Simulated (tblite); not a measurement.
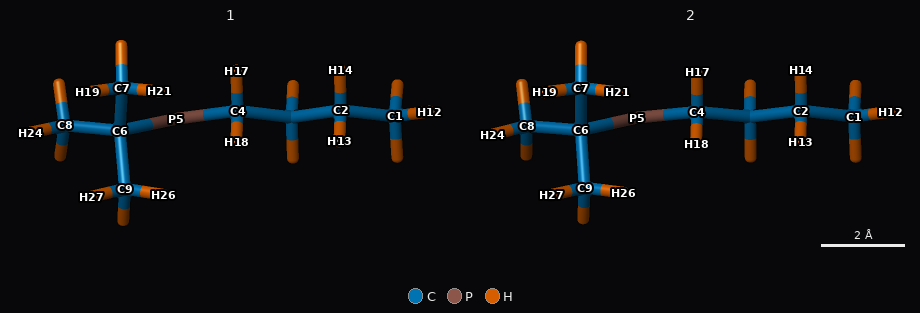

Two geometries of C₈H₁₈P (charge −1), drawn at one scale. One is the start of a relaxation, the other its converged end. Style: stick. Shown at a tilt.

All numbers below come from GFN2-xTB geometry optimisation, gas phase in tblite. 

### Which one is relaxed?

Structure 2 is the relaxed one. After 54 geometry steps the energy has fallen by 8.82 kJ/mol. The largest move after the best rigid fit is that of an H atom, 0.16 Å. Largest moves by element: H 0.16 Å, C 0.07 Å, P 0.03 Å. Some distances before and after: C–H 1.116 → 1.094 Å, C–C 1.539 → 1.520 Å, C–P 1.871 → 1.885 Å, C–C 1.515 → 1.527 Å. Among the angles between lasting bonds that change: H–C–H 106.1° → 109.1°, C–C–H 112.1° → 109.8°, P–C–C 109.6° → 111.9°.

The GFN2-xTB geometry optimisation behind this (27 atoms in its input) took 0.89 s on one thread of AMD EPYC 7R43, with a peak memory of 0.18 GiB. The host was shared, so the time is rough.
